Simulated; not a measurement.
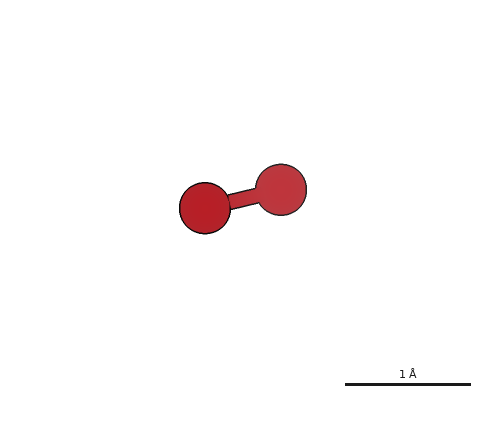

Rendered structure (ball-and-stick style). Colours: hydrogen red.

The geometry was computed by an optimisation with PBE0-D4/def2-TZVP.

Count the atoms of each element.

Answer. H2, 2 atoms: 2 hydrogen.

Give the symmetry (Schoenflies symbol).

Answer. D∞h.

The PBE0-D4/def2-TZVP relaxation behind this (2 atoms in its input) took 0.15 s of wall time on 8 threads of Arm Neoverse V1. The host was shared, and the program was a development build.
